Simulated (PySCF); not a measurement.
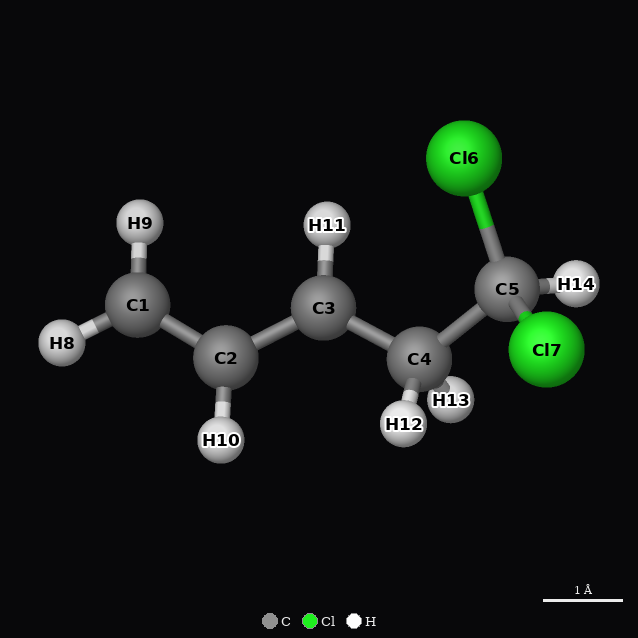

Numbered structure. Charge +1, singlet. Geometry: an image of a reaction path computed with GFN2-xTB, not a minimum.

Estimate the angles C2–C1–H8, C2–C1–H9, C2–C3–C4, C2–C3–H11, C3–C4–H12, C3–C4–H13, C4–C5–Cl6, C4–C5–Cl7, C5–C4–H12, C5–C4–H13, Cl6–C5–Cl7, Cl7–C5–H14.

| angle | degrees |
| --- | --- |
| C2–C1–H8 | 121.5 |
| C2–C1–H9 | 121.6 |
| C2–C3–C4 | 123.8 |
| C2–C3–H11 | 118.3 |
| C3–C4–H12 | 111.0 |
| C3–C4–H13 | 107.2 |
| C4–C5–Cl6 | 112.7 |
| C4–C5–Cl7 | 106.2 |
| C5–C4–H12 | 108.9 |
| C5–C4–H13 | 108.2 |
| Cl6–C5–Cl7 | 109.3 |
| Cl7–C5–H14 | 107.9 |

The PBE0/pcSseg-1 NMR shielding run behind this (14 atoms in its input) took 12 s of wall time on one thread of AMD EPYC 9R14, with a peak memory of 0.8 GiB. The host was shared with other jobs.
